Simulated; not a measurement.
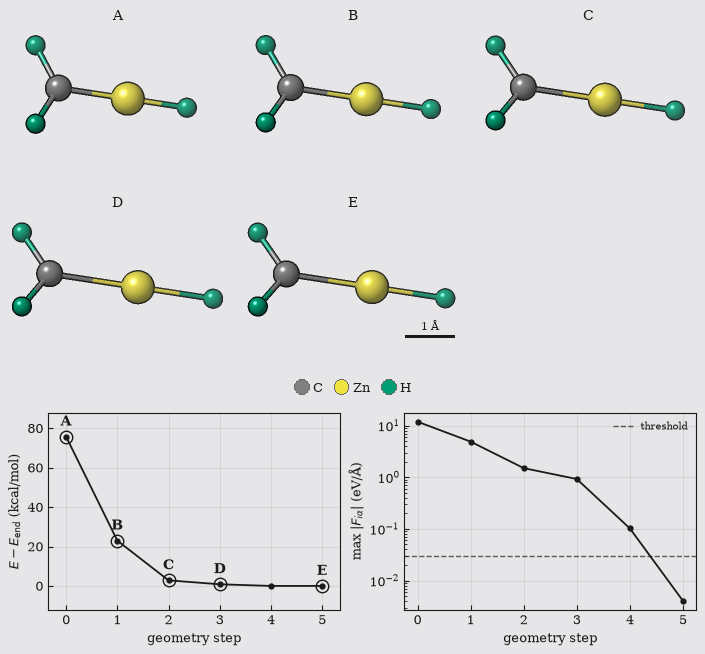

Frames of a relaxation of CH3Zn (charge −1), marked on the history of the run. A ball-and-stick model, seen at a tilt.

Method: RKS PBE-D4/def2-SVPD.

The input:
```yaml
crystal:
  periodic: [false, false, false]
  atoms:
    - {symbol: C, position_ang: [-0.366189, -0.527311, 0.130202]}
    - {symbol: Zn, position_ang: [0.468490, 0.674561, -0.167713]}
    - {symbol: H, position_ang: [0.134313, -1.501152, 0.073479]}
    - {symbol: H, position_ang: [-1.416676, -0.346564, 0.386941]}
    - {symbol: H, position_ang: [1.180062, 1.700466, -0.422908]}
basis:
  gaussian: {orbitals: def2-SVPD}
total_charge: -1
hamiltonian: {xc: pbe, dispersion: d4}
relax: {f_tol: 0.03, max_steps: 250}
```

Launched with:
```bash
dft run in.yaml --threads 2 --pin off --events-out ev --progress --plain --max-ram 4352MiB
```

Describe the path.

Answer. The energy falls by 75.7 kcal/mol in 5 geometry steps. Largest force component: 12 eV/Å at the start, 0.0041 eV/Å at the end. The atom that moves furthest after the best rigid fit is H5 (0.50 Å). By element the largest moves are H 0.50 Å, Zn 0.20 Å, C 0.15 Å. Among the contacts that change: C1–Zn2 1.493 → 1.846 Å, Zn2–H5 1.274 → 1.577 Å, C1–H3 1.096 → 1.109 Å. Bond angles that change, for instance: H3–C1–H4 126.6° → 112.5°, Zn2–C1–H3 116.7° → 123.7°. Cost: 6.5 s on 2 threads of Arm Neoverse V2, on a shared host. From step 0 to 1: H5 moves most (0.20 Å), energy −52.7 kcal/mol. From step 1 to 2: H5 moves most (0.20 Å), energy −20.2 kcal/mol. From step 2 to 3: H5 moves most (0.18 Å), energy −1.98 kcal/mol. From step 3 to 5: H5 moves most (0.06 Å), energy −0.85 kcal/mol.

| step | E − E(0), kcal/mol | largest force component, eV/Å |
| --- | --- | --- |
| 0 | 0.00 | 11.8546 |
| 1 | -52.74 | 4.8774 |
| 2 | -72.90 | 1.4996 |
| 3 | -74.88 | 0.9226 |
| 4 | -75.73 | 0.1022 |
| 5 | -75.73 | 0.0041 |
